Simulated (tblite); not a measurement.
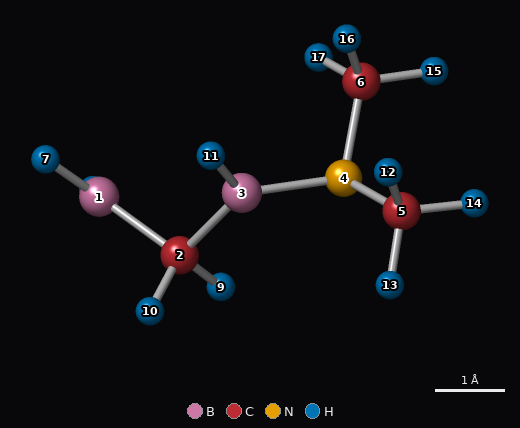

C$_{3}$H$_{11}$B$_{2}$N, before the relaxation. Style: ball-and-stick. Shown at a tilt.

Level of theory: GFN2-xTB geometry optimisation, gas phase in tblite.

```xyz
17

B     2.8333   -0.0190    0.4657
C     1.5549   -0.9700    0.4916
B     0.3787   -0.3284   -0.3217
N    -0.9416    0.0588    0.3739
C    -2.0591   -0.6896   -0.2138
C    -1.1724    1.4974    0.2616
H     3.3470    0.2474   -0.5653
H     3.2685    0.4286    1.4761
H     1.2485   -1.1289    1.5556
H     1.8211   -1.9568    0.0613
H     0.4975   -0.1254   -1.4858
H    -2.1830   -0.4439   -1.2992
H    -1.9043   -1.7823   -0.1028
H    -2.9998   -0.4442    0.3057
H    -2.1008    1.7898    0.8045
H    -1.2632    1.8157   -0.7879
H    -0.3320    2.0628    0.7437
```

Where does the relaxation end?

Answer. The energy falls by 1.358 eV in 129 geometry steps. H11 moves most after the best rigid fit: 1.99 Å. By element the largest moves are H 1.99 Å, B 0.71 Å, C 0.69 Å, N 0.46 Å. Near-neighbour distances that change, for instance: B3–N4 1.542 → 1.383 Å, C2–B3 1.567 → 1.607 Å, B1–C2 1.594 → 1.555 Å, C6–H17 1.122 → 1.084 Å. Among the angles between lasting bonds that change: B3–N4–C6 110.4° → 125.9°, B3–N4–C5 110.1° → 123.1°, B1–C2–H9 108.7° → 113.3°. Among other motions, groups turn about C2–B3 by about 35°, B1–C2 by about 25°.

The structure at the end:

```xyz
17

B     2.4762    0.2521    0.0180
C     1.5828   -0.7064    0.8546
B     0.2632   -0.9584   -0.0265
N    -0.8107   -0.0870   -0.0400
C    -2.0178   -0.3311   -0.7991
C    -0.8916    1.1685    0.6727
H     3.2010   -0.1742   -0.7986
H     2.4091    1.4155    0.1570
H     1.3040   -0.2979    1.8256
H     2.0541   -1.6740    1.0194
H     0.1896   -1.9224   -0.6929
H    -2.1822    0.4699   -1.5273
H    -1.9418   -1.2763   -1.3292
H    -2.8882   -0.3677   -0.1358
H    -1.7435    1.1630    1.3615
H    -1.0304    1.9958   -0.0308
H     0.0196    1.3428    1.2343
```

The end point in the same view:

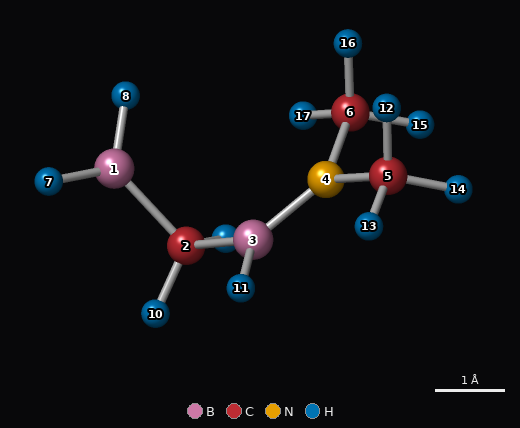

The GFN2-xTB geometry optimisation behind this (17 atoms in its input) needed 0.67 s (wall time) on one thread of Arm Neoverse V1, with a peak memory of 0.18 GiB. The host was shared, so the time is rough.
